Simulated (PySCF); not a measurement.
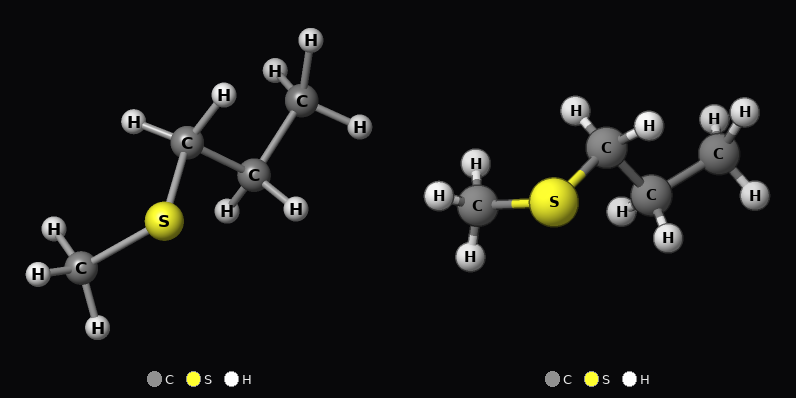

Both panels show the same species.

Geometry: a frame of a GFN2-xTB molecular-dynamics simulation, not a minimum.

> What is the molecular formula?

C₄H₁₀S, 15 atoms: 4 carbon, 10 hydrogen and 1 sulfur.

> Write the SMILES.

CCCSC

> Does it have rings?

It has no ring.

Cost: the PBE0/pcSseg-1 NMR shielding run behind this (15 atoms in its input) took 32 s on one thread (processor not recorded).
